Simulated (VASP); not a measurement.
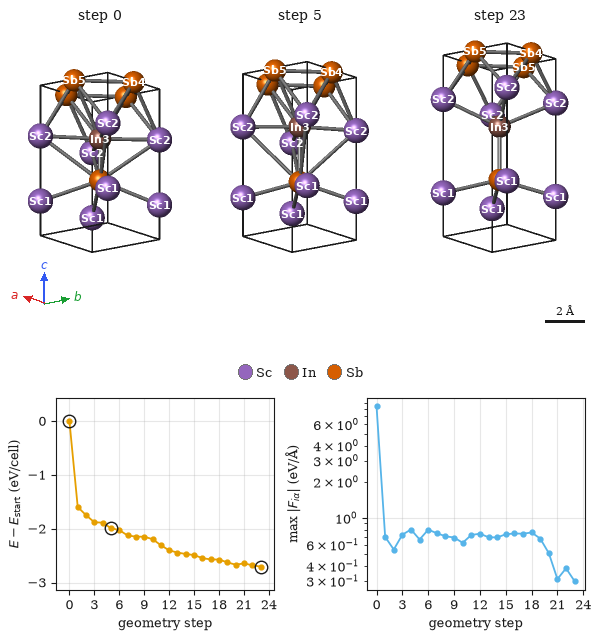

Frames of a relaxation of solid Sc2InSb3 (a generated structure, set up in P4mm), marked on the history of the run. The picture is a ball-and-stick view of the cell of the calculation, seen from a free direction.

The run lets cell and atoms move.

These are results of Kohn-Sham DFT of a periodic cell, PBE, VASP PAW PBE potentials, recommended in VASP 6.6.1, not measurements.

The input:
```
SYSTEM = Sc2InSb3
PREC = Normal ; ENCUT = 520
EDIFF = 1E-4 ; ISMEAR = 0
SIGMA = 0.15 ; LREAL = .False.
LASPH = .True. ; NELM = 60
ALGO = Fast ; ISIF = 3
LWAVE = .False. ; LCHARG = .False.
GGA = PE ; IBRION = 2
NSW = 24 ; EDIFFG = -0.08
```

Command:
```bash
cat potpaw_PBE.64/Sc_sv/POTCAR potpaw_PBE.64/In_d/POTCAR potpaw_PBE.64/Sb/POTCAR > POTCAR
mpirun -np 1 vasp_std > vasp.out
```

Describe the path.

Answer. The relaxation stopped without meeting its thresholds, so the last structure isn't shown to be converged. The energy falls by 2.705 eV per cell of the calculation in 23 geometry steps. Largest force component: 8.5 eV/Å at the start, 0.3 eV/Å at the end. Pressure: 4.99 GPa at the start and −0.94 GPa at the end. The largest move relative to the cell is that of a Sc atom, 0.91 Å along +c. Largest moves by element: Sc 0.91 Å, Sb 0.55 Å, In 0.40 Å. The volume changes by +7.4 %, with a = b 4.436 → 4.184 Å (−5.7 %), c 8.101 → 9.775 Å (+20.7 %). Near-neighbour distances that change, for instance: Sb–Sc 3.892 → 5.168 Å, In–Sb 3.497 → 4.183 Å, In–Sb 2.259 → 2.875 Å, Sb–Sc 3.462 → 3.080 Å. Bond angles that change, for instance: Sc–In–Sc 178.3° → 130.6°, Sc–In–Sb 90.8° → 114.7°, Sc–Sb–Sc 138.0° → 149.8°. The space group stays P4mm (No. 99). It ran on 1 thread of Intel(R) Xeon(R) Platinum 8375C CPU @ 2.90GHz (Ice Lake) (shared host). From step 0 to 5: a Sb atom moves most (0.29 Å), volume −2.1 %, energy −1.990 eV per cell of the calculation. From step 5 to 23: a Sc atom moves most (0.80 Å), volume +9.6 %, energy −0.715 eV per cell of the calculation.

The PBE cell relaxation behind this (6 atoms in its input) lasted 10 min of wall time on one MPI rank of Intel Xeon Platinum 8375C (Ice Lake). The machine was shared with other jobs, which can slow a run.
